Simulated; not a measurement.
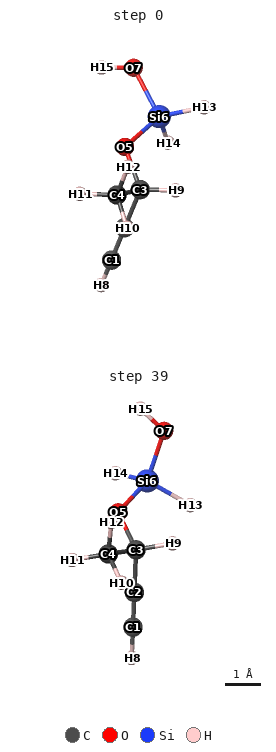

The structure of C$_{4}$H$_{8}$O$_{2}$Si before (top) and after (bottom) a relaxation, at one scale.

The picture is a ball-and-stick view, seen from a free direction.

The run was meant to prepare an end point of a later path (torsion) calculation, from a guessed geometry; whether the relaxed structure still is that end point isn't judged here.

These are results of an electronic-structure code, RKS B3LYP-D4/def2-SVP, not measurements. Set-up: no spin polarisation; force threshold 0.015 eV/Å; at most 40 steps.

### What changed between the two?

The relaxation stopped without meeting its thresholds, so the last structure isn't shown to be converged. It used up its limit of 40 steps. The energy falls by 11.2 kcal/mol in 36 accepted moves (39 points after the start). Largest force component: 3.4 eV/Å at the start, 0.043 eV/Å at the end. The line search rejected the trial steps at points 8, 33, 38 of the run, counted from 0. The forces were under the threshold at step 25 (counted from 0), but the run went on from there. The largest moves after the best rigid fit, 1.77 Å, are those of H13 and H14. By element the largest moves are H 1.77 Å, O 1.13 Å, C 0.67 Å, Si 0.46 Å. Some distances before and after: C3–C4 1.634 → 1.528 Å, C3–H9 1.035 → 1.108 Å, C1–H8 1.015 → 1.074 Å, C4–H12 1.062 → 1.100 Å. Bond angles that change, for instance: C3–O5–Si6 119.1° → 125.9°, C2–C1–H8 174.5° → 179.8°, H10–C4–H12 113.9° → 109.2°. Among other motions, groups turn about O5–Si6 by about 75°, Si6–O7 by about 50°.

The B3LYP-D4/def2-SVP relaxation behind this (15 atoms in its input) lasted 2.7 min of wall time on 2 threads of Arm Neoverse V2, with a peak memory of 0.41 GiB. Launch command: `dft run input.yaml --threads 2 --pin off --max-ram 3072MiB --backend cpu --events-out ev --progress --plain --runs-dir out`. The host was shared, and the program was a development build.
